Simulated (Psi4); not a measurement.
## Single-point calculation of BH2

- system: BH2, multiplicity 2
- method: M06-2X/aug-cc-pVQZ, UKS (Psi4 1.11)

The geometry comes from this level: GFN2-xTB.

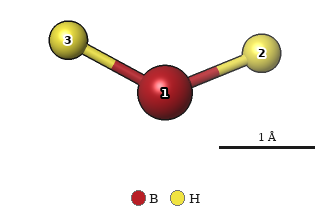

**Figure 1.** The structure (ball-and-stick view, seen at an oblique angle; atoms are numbered from 1 in the order of the input). Bond lengths as drawn: B–H 1.16 Å.

## Input file (calc.in)
```
memory 1.6 GB

molecule {
  0 2
  B      0.262840    -0.166230     0.128640
  H      0.280020     0.985320     0.260980
  H     -0.542860    -0.819090    -0.389630
  symmetry c1
}

set {
  basis                aug-cc-pVQZ
  reference            uks
  puream               true
  scf_type             df
  dft_radial_points    99
  dft_spherical_points 590
  maxiter              150
}

e_tot = energy('m06-2x')
```

Hardware: 1 thread of AMD EPYC (Zen 3), 64 GiB of memory available, shared host.

Run as:
```bash
psi4 -n 1 calc.in calc.out
```

## What the program printed
```
Psi4 1.11 release

   => Loading Basis Set <=

    Name: AUG-CC-PVQZ
    Role: ORBITAL
    Keyword: BASIS

         ---------------------------------------------------------
                                   SCF
                              UKS Reference
                        1 Threads,   1525 MiB Core
         ---------------------------------------------------------

  ==> Geometry <==

    Molecular point group: c1
    Full point group: Cs

    Geometry (in Angstrom), charge = 0, multiplicity = 2:

       Center              X                  Y                   Z               Mass
    ------------   -----------------  -----------------  -----------------  -----------------
         B            0.067833527017    -0.038753905414    -0.000000000000    11.009305360000
         H            0.147228728952     1.117780932976     0.000000000000     1.007825032230
         H           -0.888230379727    -0.694440010743     0.000000000000     1.007825032230

  Running in c1 symmetry.

  Rotational constants: A =     38.82524  B =      7.67930  C =      6.41122 [cm^-1]
  Rotational constants: A = 1163951.35769  B = 230219.57522  C = 192203.39545 [MHz]
  Nuclear repulsion =    4.818243846790337

  Charge       = 0
  Multiplicity = 2
  Electrons    = 7
  Nalpha       = 4
  Nbeta        = 3

  ==> Algorithm <==

  SCF Algorithm Type is DF.
  DIIS enabled.
  MOM disabled.
  Fractional occupation disabled.
  Guess Type is SAD.
  Energy threshold   = 1.00e-06
  Density threshold  = 1.00e-06
  Integral threshold = 1.00e-12

  ==> Primary Basis <==

  Basis Set: AUG-CC-PVQZ
    Blend: AUG-CC-PVQZ
    Number of shells: 48
    Number of basis functions: 172
    Number of Cartesian functions: 215
    Spherical Harmonics?: true
    Max angular momentum: 4

  ==> DFT Potential <==

   => LibXC <=

    Version 7.1.2

   => Composite Functional: M06-2X <=

    Deriv               =              1
    GGA                 =           TRUE
    Meta                =           TRUE

    Exchange Hybrid     =           TRUE
    MP2 Hybrid          =          FALSE

   => Exchange Functionals <=

    1.0000   XC_HYB_MGGA_X_M06_2X

   => Exact (HF) Exchange <=

    0.5400               HF

   => Correlation Functionals <=

    1.0000   XC_MGGA_C_M06_2X

   => LibXC Density Thresholds  <==

    XC_MGGA_C_M06_2X:  1.00E-12
    XC_HYB_MGGA_X_M06_2X:  1.00E-15

   => Molecular Quadrature <=

    Radial Scheme          =       TREUTLER
    Pruning Scheme         =           NONE
    Nuclear Scheme         =       TREUTLER

    Blocking Scheme        =         OCTREE
    BS radius alpha        =              1
    Pruning alpha          =              1
    Radial Points          =             99
    Spherical Points       =            590
    Total Points           =         171438
    Total Blocks           =           1335
    Max Points             =            256
    Max Functions          =            172
    Weights Tolerance      =       1.00E-15

   => Loading Basis Set <=

    Name: (AUG-CC-PVQZ AUX)
    Role: JKFIT
    Keyword: DF_BASIS_SCF

  ==> Integral Setup <==

  DFHelper Memory: AOs need 0.073 GiB; user supplied 0.073 GiB.
  SCF_SUBTYPE=INCORE selected. In-core MEM_DF algorithm will be used.
  Using in-core AOs.

  ==> MemDFJK: Density-Fitted J/K Matrices <==

    J tasked:                   Yes
    K tasked:                   Yes
    wK tasked:                   No
    Memory [MiB]:                74
    Algorithm:                 Core
    Schwarz Cutoff:           1E-12
    Mask sparsity (%):       0.0000
    Fitting Condition:        1E-10

   => Auxiliary Basis Set <=

  Basis Set: (AUG-CC-PVQZ AUX)
    Blend: AUG-CC-PVQZ-JKFIT
    Number of shells: 70
    Number of basis functions: 294
    Number of Cartesian functions: 400
    Spherical Harmonics?: true
    Max angular momentum: 5

  Cached 50.0% of DFT collocation blocks in 1.019 [GiB].

  Minimum eigenvalue in the overlap matrix is 5.0184183551E-05.
  Reciprocal condition number of the overlap matrix is 6.5658245482E-06.
    Using symmetric orthogonalization.

  ==> Pre-Iterations <==

  SCF Guess: Superposition of Atomic Densities via on-the-fly atomic UHF (no occupation information).

   -------------------------
    Irrep   Nso     Nmo
   -------------------------
     A        172     172
   -------------------------
    Total     172     172
   -------------------------

  ==> Iterations <==

                           Total Energy        Delta E     RMS |[F,P]|

   @DF-UKS iter SAD:   -25.37081204579530   -2.53708e+01   0.00000e+00
   @DF-UKS iter   1:   -25.90311738339349   -5.32305e-01   1.17817e-03 DIIS/ADIIS
   @DF-UKS iter   2:   -25.92212945720720   -1.90121e-02   3.63396e-04 DIIS/ADIIS
   @DF-UKS iter   3:   -25.92418118260088   -2.05173e-03   6.83842e-05 DIIS
   @DF-UKS iter   4:   -25.92426721559342   -8.60330e-05   3.35039e-05 DIIS
   @DF-UKS iter   5:   -25.92428389418739   -1.66786e-05   1.04569e-05 DIIS
   @DF-UKS iter   6:   -25.92428623060429   -2.33642e-06   1.45674e-06 DIIS
   @DF-UKS iter   7:   -25.92428633210858   -1.01504e-07   4.66126e-07 DIIS
  Energy and wave function converged.

  ==> Post-Iterations <==

   Electrons on quadrature grid:
      Nalpha   =    3.9999998958 ; deviation = -1.042e-07
      Nbeta    =    2.9999999960 ; deviation = -4.019e-09
      Ntotal   =    6.9999998918 ; deviation = -1.082e-07

   @Spin Contamination Metric:   1.422235546E-03
   @S^2 Expected:                7.500000000E-01
   @S^2 Observed:                7.514222355E-01
   @S   Expected:                5.000000000E-01
   @S   Observed:                5.000000000E-01

    Orbital Energies [Eh]
    ---------------------

    Alpha Occupied:

       1A     -7.083381     2A     -0.586868     3A     -0.445500
       4A     -0.258740

    Alpha Virtual:

       5A     -0.052007     6A     -0.000370     7A      0.013697
       8A      0.015135     9A      0.024514    10A      0.049236
      11A      0.072510    12A      0.081620    13A      0.087111
      14A      0.097805    15A      0.105897    16A      0.113592
      17A      0.155456    18A      0.173457    19A      0.196359
      20A      0.210559    21A      0.214865    22A      0.228194
      23A      0.231470    24A      0.231577    25A      0.247762
      26A      0.325893    27A      0.341732    28A      0.360381
      29A      0.390548    30A      0.398328    31A      0.419242
      32A      0.419443    33A      0.427749    34A      0.441924
      35A      0.452105    36A      0.487622    37A      0.508529
      38A      0.519704    39A      0.529103    40A      0.551761
      41A      0.656615    42A      0.666456    43A      0.684219
      44A      0.685401    45A      0.717321    46A      0.740682
      47A      0.750079    48A      0.778778    49A      0.800353
      50A      0.831478    51A      0.859896    52A      0.874832
      53A      0.893845    54A      0.966294    55A      1.027989
      56A      1.052937    57A      1.062235    58A      1.103553
      59A      1.109145    60A      1.140211    61A      1.260534
      62A      1.265934    63A      1.281014    64A      1.282804
      65A      1.284377    66A      1.291135    67A      1.346422
      68A      1.364537    69A      1.399892    70A      1.439505
      71A      1.465968    72A      1.469938    73A      1.498807
      74A      1.513897    75A      1.523839    76A      1.560725
      77A      1.651681    78A      1.691471    79A      1.705497
      80A      1.729377    81A      1.773709    82A      1.774486
      83A      1.818785    84A      1.844698    85A      1.847795
      86A      1.959166    87A      1.982681    88A      1.984633
      89A      1.989821    90A      2.007335    91A      2.008201
      92A      2.066118    93A      2.070062    94A      2.076530
      95A      2.114645    96A      2.141895    97A      2.241727
      98A      2.531462    99A      2.574398   100A      2.819599
     101A      2.823672   102A      2.890642   103A      2.900672
     104A      2.927556   105A      2.961815   106A      3.035695
     107A      3.094888   108A      3.114189   109A      3.115330
     110A      3.178809   111A      3.295039   112A      3.338863
     113A      3.441018   114A      3.478775   115A      3.560515
     116A      3.580515   117A      3.641719   118A      3.667342
     119A      3.688173   120A      3.751198   121A      3.770601
     122A      3.780726   123A      3.941527   124A      3.947717
     125A      3.994843   126A      4.011655   127A      4.018577
     128A      4.136903   129A      4.212726   130A      4.254081
     131A      4.261356   132A      4.434046   133A      4.821882
     134A      4.872508   135A      4.941899   136A      5.036593
     137A      5.126447   138A      5.335703   139A      5.813609
     140A      6.240702   141A      6.246310   142A      6.302102
     143A      6.321274   144A      6.639418   145A      6.931671
     146A      6.961057   147A      7.186232   148A      7.286170
     149A      7.335982   150A      7.343633   151A      7.441957
     152A      7.522008   153A      7.551851   154A      7.964391
     155A      8.029541   156A      8.259873   157A      8.362467
     158A      8.394340   159A      8.473580   160A      8.528262
     161A      8.601871   162A      8.750135   163A      8.776230
     164A      8.924900   165A      8.941237   166A      8.960344
     167A      9.064201   168A      9.305912   169A      9.720096
     170A     10.139808   171A     11.138797   172A     17.735468

    Beta Occupied:

       1A     -7.075684     2A     -0.558923     3A     -0.435999

    Beta Virtual:

       4A     -0.071414     5A     -0.042384     6A      0.014775
       7A      0.028684     8A      0.055293     9A      0.057526
      10A      0.067454    11A      0.094251    12A      0.099233
      13A      0.105840    14A      0.107812    15A      0.114717
      16A      0.115328    17A      0.172563    18A      0.174288
      19A      0.199253    20A      0.206985    21A      0.216630
      22A      0.219235    23A      0.245216    24A      0.251925
      25A      0.263938    26A      0.303786    27A      0.305697
      28A      0.321375    29A      0.329514    30A      0.331904
      31A      0.339038    32A      0.381380    33A      0.405995
      34A      0.416009    35A      0.442128    36A      0.448545
      37A      0.460843    38A      0.476069    39A      0.504485
      40A      0.521080    41A      0.611819    42A      0.641653
      43A      0.648283    44A      0.667786    45A      0.676752
      46A      0.714511    47A      0.724829    48A      0.762462
      49A      0.786613    50A      0.801945    51A      0.820064
      52A      0.824469    53A      0.889500    54A      0.897835
      55A      0.981625    56A      0.982597    57A      1.031238
      58A      1.047623    59A      1.048841    60A      1.071229
      61A      1.083516    62A      1.101173    63A      1.188114
      64A      1.194772    65A      1.216681    66A      1.229821
      67A      1.273499    68A      1.297112    69A      1.327562
      70A      1.362845    71A      1.364551    72A      1.394153
      73A      1.419516    74A      1.445617    75A      1.470692
      76A      1.543777    77A      1.628962    78A      1.648590
      79A      1.659725    80A      1.681090    81A      1.698461
      82A      1.753863    83A      1.772486    84A      1.797420
      85A      1.809335    86A      1.885996    87A      1.888685
      88A      1.935935    89A      1.957389    90A      1.958640
      91A      1.986385    92A      2.019194    93A      2.040685
      94A      2.065900    95A      2.090683    96A      2.099633
      97A      2.188514    98A      2.492718    99A      2.530460
     100A      2.779540   101A      2.810063   102A      2.864614
     103A      2.890503   104A      2.941832   105A      2.948579
     106A      3.036000   107A      3.059543   108A      3.067230
     109A      3.097086   110A      3.146951   111A      3.281912
     112A      3.356839   113A      3.436999   114A      3.468072
     115A      3.486712   116A      3.492900   117A      3.582324
     118A      3.665702   119A      3.690971   120A      3.741501
     121A      3.755928   122A      3.782800   123A      3.938495
     124A      3.942209   125A      3.982280   126A      4.012659
     127A      4.040709   128A      4.139999   129A      4.197723
     130A      4.234951   131A      4.245177   132A      4.471732
     133A      4.856706   134A      4.922003   135A      4.971275
     136A      5.100114   137A      5.162582   138A      5.361804
     139A      5.848581   140A      6.235326   141A      6.235371
     142A      6.293934   143A      6.311333   144A      6.669571
     145A      6.968031   146A      6.977772   147A      7.212940
     148A      7.377195   149A      7.383118   150A      7.403644
     151A      7.496612   152A      7.559273   153A      7.593686
     154A      7.995330   155A      8.070512   156A      8.283227
     157A      8.386801   158A      8.450707   159A      8.523021
     160A      8.552277   161A      8.627411   162A      8.818726
     163A      8.862471   164A      8.997342   165A      9.052019
     166A      9.058046   167A      9.130804   168A      9.468012
     169A      9.904528   170A     10.250007   171A     11.296973
     172A     17.775833

    Final Occupation by Irrep:
              A
    DOCC [     3 ]
    SOCC [     1 ]
    NA   [     4 ]
    NB   [     3 ]

  @DF-UKS Final Energy:   -25.92428633210858

   => Energetics <=

    Nuclear Repulsion Energy =              4.8182438467903372
    One-Electron Energy =                 -43.1847386713699990
    Two-Electron Energy =                  14.7080237866037251
    DFT Exchange-Correlation Energy =      -2.2658152941326484
    Empirical Dispersion Energy =           0.0000000000000000
    VV10 Nonlocal Energy =                  0.0000000000000000
    Total Energy =                        -25.9242863321085828

  UHF NO Occupations:
  HONO-2 :    2  A 1.9998409
  HONO-1 :    3  A 1.9994483
  HONO-0 :    4  A 1.0000000
  LUNO+0 :    5  A 0.0005517
  LUNO+1 :    6  A 0.0001591
  LUNO+2 :    7  A 0.0000004
  LUNO+3 :    8  A 0.0000000

Computation Completed

Properties will be evaluated at   0.000000,   0.000000,   0.000000 [a0]

Properties computed using the SCF density matrix

 Multipole Moments:

 ------------------------------------------------------------------------------------
     Multipole            Electronic (a.u.)      Nuclear  (a.u.)        Total (a.u.)
 ------------------------------------------------------------------------------------

 L = 1.  Multiply by 2.5417464519 to convert [e a0] to [Debye]
 Dipole X            :          0.5951189           -0.7593562           -0.1642374
 Dipole Y            :         -0.3399683            0.4338271            0.0938587
 Dipole Z            :         -0.0000000            0.0000000           -0.0000000
 Magnitude           :                                                    0.1891649

 ------------------------------------------------------------------------------------

	total time  =         49 seconds =       0.82 minutes

    Psi4 run time: 0:00:48.97
```

## Results in brief

- outcome: converged
- total energy: −25.924286 hartree
- basis functions: 172
- ⟨S²⟩: 0.751
- dipole moment: 0.48 D
- wall time: 50 s
- peak memory: 1.3 GiB
